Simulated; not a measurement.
# Electrostatic potential of alpha-In₂Se₃ ferroelectric layer bilayer

Alpha-In₂Se₃ ferroelectric layer bilayer between vacuum on both sides (PBE-D3(BJ), 12 × 12 k-points in the plane). The curve is the electrostatic potential energy of an electron, averaged over planes parallel to the surface; zero is the Fermi level.

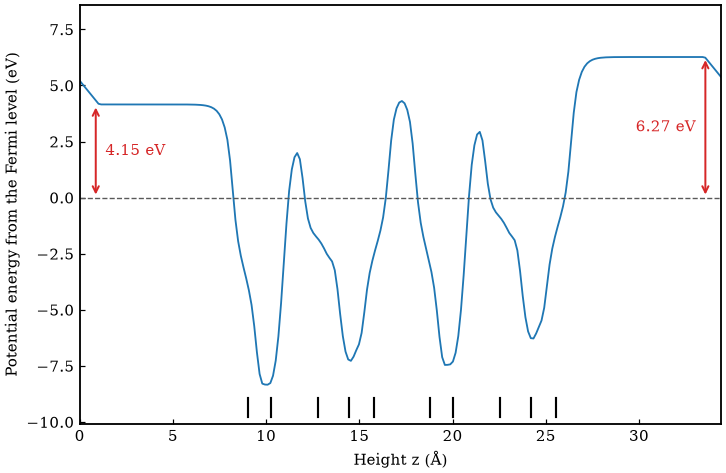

Away from the layers the potential is flat, and its height above the Fermi level is the work function: 6.27 eV on the upper face and 4.15 eV on the lower one. The difference of 2.12 eV is the step that the slab's dipole makes between its two sides. The kink at the cell's edge is the counter-step of the dipole correction. The ticks at the foot mark the ten atomic layers, 16.6 Å from the first to the last. Near the atoms the curve depends on how their cores are smoothed; only its flat parts count here. Whether such a sheet can be made isn't tested here.

Values given without a source come from calculations.

Cost of the run (SCF, bands and DOS, PBE-D3(BJ), In2Se3, 10 atoms, k-mesh 12×12×1, cutoff 420 eV): 78 s of wall time on 4 threads of Intel Xeon at 2.70GHz, shared host.
